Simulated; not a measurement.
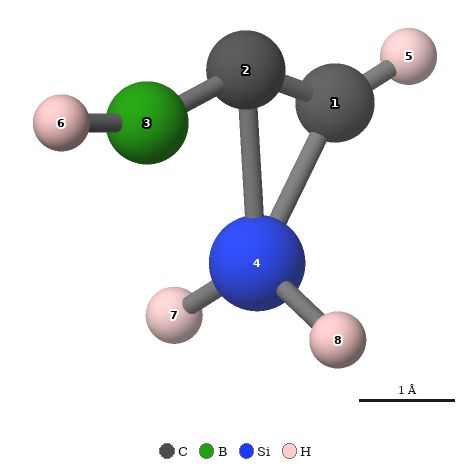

*The input geometry (ball-and-stick view, seen at a tilt; atoms are numbered from 1 in the order of the input).*

**Run report: C2H4BSi (charge +1), nudged elastic band**

- system: C2H4BSi, charge +1
- method: RKS PBE-D4/cc-pVDZ

One setting was made poor on purpose. It belongs to a series of runs on one base structure; here: band between the two ends. Figures and captions count atoms from 1; the log counts them from 0 in places.

### The input
```yaml
crystal:
  periodic: [false, false, false]
  atoms:
    - { symbol: C, position_ang: [0.371915, 0.66418, -1.172133] }
    - { symbol: C, position_ang: [-0.027507, 1.107445, 0.002749] }
    - { symbol: B, position_ang: [-0.446979, 0.647351, 1.302981] }
    - { symbol: Si, position_ang: [0.072825, -0.955597, -0.149691] }
    - { symbol: H, position_ang: [0.681883, 1.082327, -2.140368] }
    - { symbol: H, position_ang: [-0.822239, 0.735866, 2.429619] }
    - { symbol: H, position_ang: [-1.173274, -1.671196, -0.55308] }
    - { symbol: H, position_ang: [1.343376, -1.610376, 0.279913] }
total_charge: 1
basis:
  gaussian: { orbitals: cc-pVDZ }
hamiltonian:
  xc: pbe
  dispersion: d4
neb:
  order_check: false
  images: 7
  f_tol: 0.05
  max_iterations: 60
  initial_path: idpp
  spring: 0.1
  final_atoms:
    - { symbol: C, position_ang: [0.37184599, 0.66411458, -1.17158735] }
    - { symbol: C, position_ang: [-0.02839605, 1.10783543, 0.00293849] }
    - { symbol: B, position_ang: [-0.44760264, 0.64756266, 1.3034099] }
    - { symbol: Si, position_ang: [0.07288342, -0.95583629, -0.14979958] }
    - { symbol: H, position_ang: [0.68242489, 1.08120741, -2.14003078] }
    - { symbol: H, position_ang: [-0.82254314, 0.73704919, 2.430344] }
    - { symbol: H, position_ang: [1.34367458, -1.61003933, 0.27964186] }
    - { symbol: H, position_ang: [-1.17228705, -1.67189364, -0.55492654] }
```

Run on 1 thread of Intel Xeon (Sapphire Rapids), 10 GiB of memory available, shared host.

Launch command:
```bash
dft run input.yaml --threads 1 --pin off --max-ram 2048MiB --backend cpu --events-out ev --progress --plain --runs-dir out
```

### The program's output
```
Engine: dft, x86_64-unknown-linux-gnu
Functional definition: PBE
  parameter kappa = 0.804
  parameter beta = 0.06672455060314922
  exchange = pbe_x(kappa = kappa, mu = beta*pi^2/3)
  correlation = pbe_c(beta = beta)
984 factors; their error is unknown
mean field evaluation 1: about -10662.6515 eV, gradient 6.4e1 eV
mean field evaluation 2: about -10612.1409 eV, gradient 1.3e2 eV
mean field evaluation 4: about -10671.6121 eV, gradient 3.1e1 eV
mean field evaluation 8: about -10674.4596 eV, gradient 7.9e-2 eV
mean field evaluation 16: about -10674.4276 eV, gradient 5.9e-5 eV
mean field -10674.42763869 eV, -392.2779803351 hartree, gradient 5.9e-5 eV, S^2 0.000000; 0 other end points of the search recorded, 0 dependent functions left out
the calculation of the forces begins
reference -10674.42767302 eV, -392.2779815965 hartree; 17, 17 occupied and 63, 63 virtual orbitals, 984 factors
984 factors; their error is unknown
mean field evaluation 32: about -10674.4276 eV, gradient 6.0e-5 eV
mean field -10674.42763610 eV, -392.2779802397 hartree, gradient 6.0e-5 eV, S^2 0.000000; 0 other end points of the search recorded, 0 dependent functions left out
[... from here on the field's lines of each further geometry are left out, up to the last ...]
NEB iter   1: max|band force component| = 2.131e0 eV/Å  barrier→ = 3.0260 eV  barrier← = 3.0260 eV  Δτ_max = 0.0982 Å  (300 SCF iters)
NEB iter   2: max|band force component| = 1.312e0 eV/Å  barrier→ = 2.8091 eV  barrier← = 2.8091 eV  Δτ_max = 0.1938 Å  (202 SCF iters)
NEB iter   3: max|band force component| = 1.890e0 eV/Å  barrier→ = 2.2986 eV  barrier← = 2.2986 eV  Δτ_max = 0.1033 Å  (233 SCF iters)
NEB iter   4: max|band force component| = 1.763e0 eV/Å  barrier→ = 2.0204 eV  barrier← = 2.0204 eV  Δτ_max = 0.1053 Å  (208 SCF iters)
NEB iter   5: max|band force component| = 1.368e0 eV/Å  barrier→ = 1.7142 eV  barrier← = 1.7142 eV  Δτ_max = 0.0993 Å  (215 SCF iters)
NEB iter   6: max|band force component| = 8.787e-1 eV/Å  barrier→ = 1.5185 eV  barrier← = 1.5185 eV  Δτ_max = 0.1985 Å  (207 SCF iters)
NEB iter   7: max|band force component| = 5.676e-1 eV/Å  barrier→ = 1.3720 eV  barrier← = 1.3720 eV  Δτ_max = 0.1976 Å  (217 SCF iters)
NEB iter   8: max|band force component| = 4.678e-1 eV/Å  barrier→ = 1.2953 eV  barrier← = 1.2953 eV  CI = image 4  Δτ_max = 0.1971 Å  (206 SCF iters)
NEB iter   9: max|band force component| = 8.311e-1 eV/Å  barrier→ = 1.2502 eV  barrier← = 1.2502 eV  CI = image 4  Δτ_max = 0.1013 Å  (218 SCF iters)
NEB iter  10: max|band force component| = 2.533e-1 eV/Å  barrier→ = 1.2352 eV  barrier← = 1.2352 eV  CI = image 4  Δτ_max = 0.1747 Å  (208 SCF iters)
NEB iter  11: max|band force component| = 6.835e-1 eV/Å  barrier→ = 1.2800 eV  barrier← = 1.2800 eV  CI = image 4  Δτ_max = 0.0892 Å  (220 SCF iters)
NEB iter  12: max|band force component| = 2.998e-1 eV/Å  barrier→ = 1.2343 eV  barrier← = 1.2343 eV  CI = image 4  Δτ_max = 0.0478 Å  (218 SCF iters)
NEB iter  13: max|band force component| = 6.903e-2 eV/Å  barrier→ = 1.2253 eV  barrier← = 1.2253 eV  CI = image 4  Δτ_max = 0.0353 Å  (215 SCF iters)
the calculation of the forces begins
reference -10674.13560927 eV, -392.2672484516 hartree; 17, 17 occupied and 63, 63 virtual orbitals, 984 factors
984 factors; their error is unknown
mean field -10673.19480970 eV, -392.2326747051 hartree, gradient 4.1e-5 eV, S^2 0.000000; 2 other end points of the search recorded, 0 dependent functions left out
the calculation of the forces begins
reference -10673.19484802 eV, -392.2326761133 hartree; 17, 17 occupied and 63, 63 virtual orbitals, 984 factors
NEB iter  14: max|band force component| = 2.708e-2 eV/Å  barrier→ = 1.2244 eV  barrier← = 1.2244 eV  CI = image 4  Δτ_max = 0.0000 Å  (464 SCF iters)
```

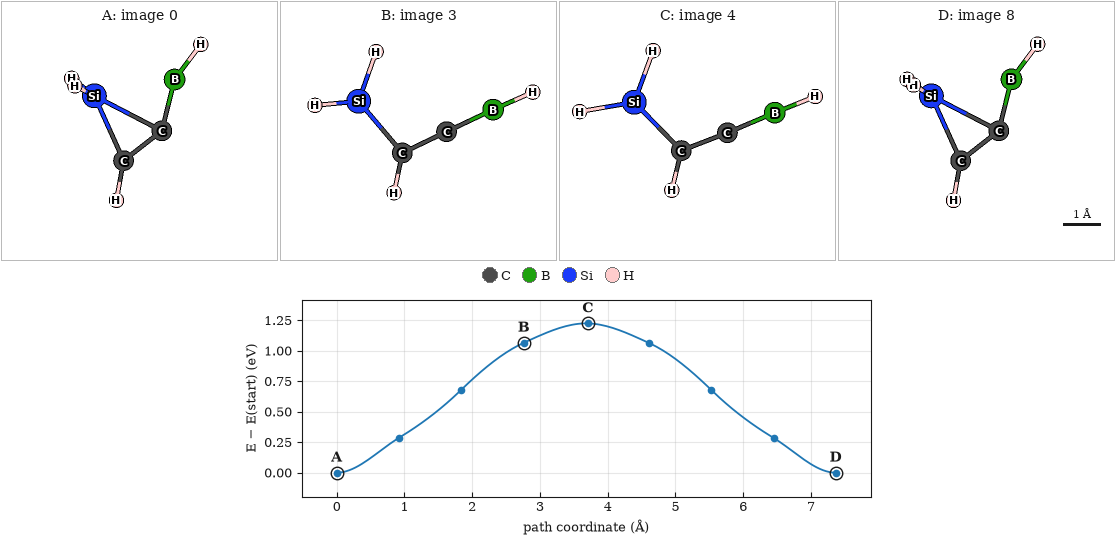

*Images of the last band (counted from 0; ball-and-stick, seen on its broad side) above the energy along the path; the line is a cubic interpolation that uses the forces.*

The highest image is number 4, 1.224 eV above the start and 1.224 eV above the end (the climbing image); start and end have the same energy. The path is 7.36 Å long. The band converged in 14 iterations.

```
Total energy: -10673.34107020 eV, -392.2380496794 hartree
Atom 0 at     0.655159     0.445201    -0.477289 Å, force     0.017116    -0.014991    -0.013306 eV/Å
Atom 1 at    -0.359177     0.938508     0.251868 Å, force    -0.015458    -0.013276     0.016661 eV/Å
Atom 2 at    -1.423797     1.409579     1.027322 Å, force     0.002936     0.025791    -0.011457 eV/Å
Atom 3 at     0.701143    -1.394200    -0.499600 Å, force     0.011506     0.019556     0.028180 eV/Å
Atom 4 at     1.395187     1.063572    -1.024962 Å, force    -0.000643     0.000031    -0.001552 eV/Å
Atom 5 at    -2.318643     1.833453     1.680453 Å, force    -0.004581    -0.015195     0.002597 eV/Å
Atom 6 at    -0.360195    -2.082042     0.301486 Å, force     0.002239     0.003589    -0.008839 eV/Å
Atom 7 at     1.710325    -2.214070    -1.259289 Å, force    -0.013116    -0.005505    -0.012284 eV/Å
Dipole moment:     0.080732    -0.403653    -0.056843 e Å
this run last wrote the band of iteration 14 to [file]
```

### The last band as extended XYZ (Å, eV, eV/Å)
```
8
Properties=species:S:1:pos:R:3:forces:R:3 image=0 energy=-10674.56544
C     0.3719    0.6642   -1.1721    0.0024  -0.0037  -0.0081
C    -0.0275    1.1074    0.0027   -0.0027   0.0056   0.0061
B    -0.4470    0.6474    1.3030   -0.0005   0.0007   0.0035
Si    0.0728   -0.9556   -0.1497   -0.0001  -0.0003   0.0005
H     0.6819    1.0823   -2.1404    0.0000  -0.0016   0.0015
H    -0.8222    0.7359    2.4296    0.0003  -0.0005  -0.0012
H    -1.1733   -1.6712   -0.5531   -0.0002  -0.0003  -0.0013
H     1.3434   -1.6104    0.2799    0.0008   0.0000  -0.0011
8
Properties=species:S:1:pos:R:3:forces:R:3 image=1 energy=-10674.28065
C     0.4465    0.5804   -1.0910    0.0172   0.0036  -0.0638
C     0.0014    0.8736    0.1331    0.0219   0.0554  -0.0576
B    -0.6613    0.9720    1.3672    0.0433  -0.0762  -0.0112
Si    0.2454   -1.1194   -0.3682   -0.0225   0.0617   0.0732
H     0.7785    1.2220   -1.9218   -0.0293  -0.0110  -0.0878
H    -1.2729    1.1373    2.3728    0.0691  -0.1447   0.0306
H    -1.0428   -1.8499   -0.5249   -0.0479   0.0346  -0.0904
H     1.5052   -1.8160    0.0328   -0.0518   0.0765   0.2071
8
Properties=species:S:1:pos:R:3:forces:R:3 image=2 energy=-10673.88895
C     0.4818    0.5374   -0.9375   -0.0073   0.0260  -0.1135
C    -0.0751    0.7239    0.2693    0.1025  -0.1014  -0.0037
B    -0.8993    1.1758    1.3229    0.1119  -0.0781   0.0025
Si    0.3988   -1.2423   -0.4944   -0.0525   0.0768   0.1186
H     0.9579    1.2486   -1.6311   -0.1087   0.0780  -0.1395
H    -1.6752    1.5137    2.1610    0.0993  -0.1170   0.0113
H    -0.8848   -1.9740   -0.3367   -0.1307   0.0075  -0.2327
H     1.6960   -1.9831   -0.3536   -0.0145   0.1081   0.3570
8
Properties=species:S:1:pos:R:3:forces:R:3 image=3 energy=-10673.49967
C     0.5492    0.4973   -0.7255   -0.0097  -0.0091  -0.0834
C    -0.2452    0.8766    0.2758    0.0092  -0.0135   0.0222
B    -1.1889    1.2964    1.2263    0.0408  -0.0278   0.0190
Si    0.5313   -1.3522   -0.6456   -0.0320   0.0300  -0.0224
H     1.2458    1.1339   -1.3018   -0.0260   0.0239  -0.0610
H    -2.0153    1.6855    1.9849    0.0428  -0.0464   0.0350
H    -0.6746   -1.9853   -0.0339   -0.0888   0.0267  -0.0897
H     1.7977   -2.1521   -0.7802    0.0636   0.0161   0.1803
8
Properties=species:S:1:pos:R:3:forces:R:3 image=4 energy=-10673.34103
C     0.6552    0.4452   -0.4773    0.0171  -0.0150  -0.0133
C    -0.3592    0.9385    0.2519   -0.0155  -0.0133   0.0167
B    -1.4238    1.4096    1.0273    0.0029   0.0258  -0.0115
Si    0.7011   -1.3942   -0.4996    0.0115   0.0196   0.0282
H     1.3952    1.0636   -1.0250   -0.0006   0.0000  -0.0016
H    -2.3186    1.8335    1.6805   -0.0046  -0.0152   0.0026
H    -0.3602   -2.0820    0.3015    0.0022   0.0036  -0.0088
H     1.7103   -2.2141   -1.2593   -0.0131  -0.0055  -0.0123
8
Properties=species:S:1:pos:R:3:forces:R:3 image=5 energy=-10673.50203
C     0.8549    0.5001   -0.3096    0.0458   0.0374   0.0408
C    -0.3437    0.8752    0.1404    0.0213  -0.0340  -0.0212
B    -1.5371    1.2911    0.7513   -0.0065  -0.0258  -0.0499
Si    0.7853   -1.3485   -0.2990   -0.0016  -0.0017   0.0389
H     1.6097    1.1384   -0.8055    0.0469   0.0203   0.0451
H    -2.5117    1.6804    1.3069   -0.0175  -0.0501  -0.0507
H    -0.1523   -1.9804    0.6768    0.0651   0.0338   0.1059
H     1.2947   -2.1562   -1.4613   -0.1536   0.0201  -0.1089
8
Properties=species:S:1:pos:R:3:forces:R:3 image=6 energy=-10673.88789
C     1.0347    0.5426   -0.1823    0.1064   0.0273   0.0412
C    -0.2847    0.7216   -0.0142    0.0269  -0.1018  -0.0977
B    -1.5412    1.1698    0.4489    0.0407  -0.0789  -0.1062
Si    0.6015   -1.2411   -0.2200   -0.1293   0.0777   0.0139
H     1.8339    1.2573   -0.4354    0.1002   0.0798   0.1447
H    -2.5764    1.5069    0.9320    0.0190  -0.1194  -0.0972
H     0.0700   -1.9650    0.9638    0.1816   0.0095   0.1939
H     0.8622   -1.9921   -1.4928   -0.3456   0.1057  -0.0927
8
Properties=species:S:1:pos:R:3:forces:R:3 image=7 energy=-10674.27999
C     1.1705    0.5874   -0.1030    0.0644   0.0034   0.0024
C    -0.1330    0.8715   -0.0489    0.0605   0.0552  -0.0049
B    -1.5099    0.9642    0.2105    0.0243  -0.0756  -0.0374
Si    0.4331   -1.1180   -0.1127   -0.0748   0.0618  -0.0005
H     2.0577    1.2352   -0.1764    0.0755  -0.0101   0.0552
H    -2.6542    1.1249    0.4888   -0.0069  -0.1458  -0.0734
H     0.2006   -1.8384    1.1698    0.0712   0.0361   0.0723
H     0.4352   -1.8269   -1.4282   -0.2143   0.0750  -0.0138
8
Properties=species:S:1:pos:R:3:forces:R:3 image=8 energy=-10674.56543
C     0.3722    0.6643   -1.1714    0.0015  -0.0021  -0.0066
C    -0.0287    1.1078    0.0030   -0.0010  -0.0042   0.0044
B    -0.4485    0.6474    1.3032   -0.0011   0.0007   0.0030
Si    0.0733   -0.9558   -0.1498   -0.0014   0.0072   0.0046
H     0.6832    1.0815   -2.1396    0.0000   0.0018   0.0014
H    -0.8240    0.7367    2.4300    0.0020  -0.0020  -0.0072
H     1.3440   -1.6096    0.2802    0.0021  -0.0008   0.0003
H    -1.1715   -1.6722   -0.5556   -0.0021  -0.0007   0.0000
```

### Key numbers

```tsv
quantity	value
outcome	converged
highest image above the start	1.224 eV
highest image above the end	1.224 eV
wall time	2.4 min
peak memory	0.13 GiB
```

A deliberately poor setting: spring. Whether the highest image is a saddle point, and of what order, was not checked.
